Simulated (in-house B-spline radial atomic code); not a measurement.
The thallium ion Tl⁺; electrons: [Xe] 4f14 5d10 6s2. It is put inside a hard spherical wall of varying radius. All numbers are computed, not measured: non-relativistic Hartree-Fock, average of configuration, point nucleus, hard spherical wall, basis-set limit (an in-house B-spline radial code). The runs are spin-unpolarised. Wanted, and plotted below: the pressure on the wall (left axis) and the energy above the free species (right axis).

The pressure grows from 0.029 GPa at 8.2 bohr through 95 GPa at 3.85 bohr to 130000 GPa at 1.58 bohr, and the energy above the free species from 0.0135 eV through 10.3 eV to 1233 eV. The pressure is −dE/dV with V = 4πR³/3.

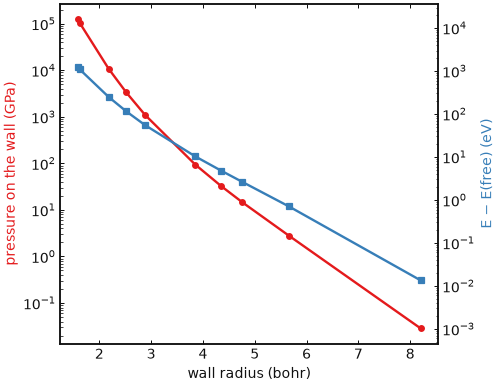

Run times: 11 timed runs behind this took 0.08 to 0.16 s of wall time each (median 0.1 s), on one thread (processor not recorded).
